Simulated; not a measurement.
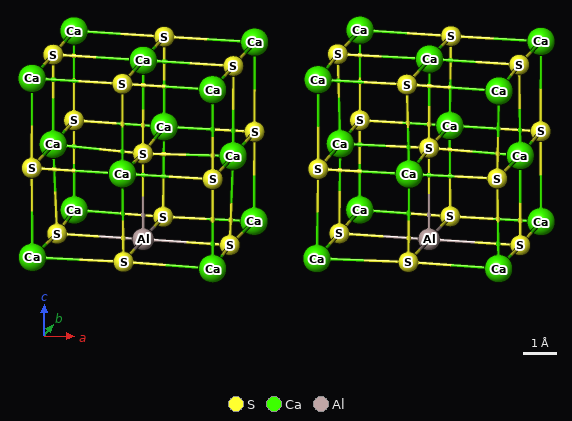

Two geometries of a defect cell of composition S32Ca31Al, drawn at one scale. One is the start of a relaxation, the other its converged end. Style: ball-and-stick. Shown: the atoms within 5.0 Å of the atom that moves most (axes of the cell of the calculation (origin shifted)), slightly off an axis.

Method: DFT, PBEsol, PAW, plane waves. (plane-wave cutoff 420 eV; k-point mesh 1 × 1 × 1; mesh shifted by (0.25, 0.25, 0.25); collinear spin; atoms relaxed in a fixed cell; force threshold 0.03 eV/Å; at most 80 steps)

Question: Which geometry has the lower energy?

Answer: The left one is the relaxed one. The atoms of the start lie slightly off their symmetric places, so part of the fall in energy undoes that. The largest move is that of an S atom, 0.17 Å roughly along −c. Largest moves by element: S 0.17 Å, Ca 0.07 Å, Al 0.01 Å. The cell stays as it was. Some distances before and after: Al–S 2.869 → 2.697 Å, Al–S 2.842 → 2.702 Å, Ca–S 2.796 → 2.935 Å, Al–S 2.798 → 2.684 Å. Among the angles between lasting bonds that change: Ca–S–Ca 91.1° → 87.8°, Ca–S–Ca 178.0° → 175.6°. The energy falls by 0.400 eV per cell of the calculation in 4 geometry steps. Largest force component: 0.64 eV/Å at the start, 0.023 eV/Å at the end.

Timing: the run behind this (64 atoms in its input, 3 SCF iterations) took 4.6 s (wall time) on one NVIDIA GB200 GPU, with 8 threads of Arm Neoverse V2. The command was `dft run in.yaml --threads 8 --pin off --max-ram 118750MiB --runs-dir r --events-out ev --progress --plain --backend cuda --devices 0, --max-vram 170GiB`. The host was shared, so the time is rough. The program was a development build.
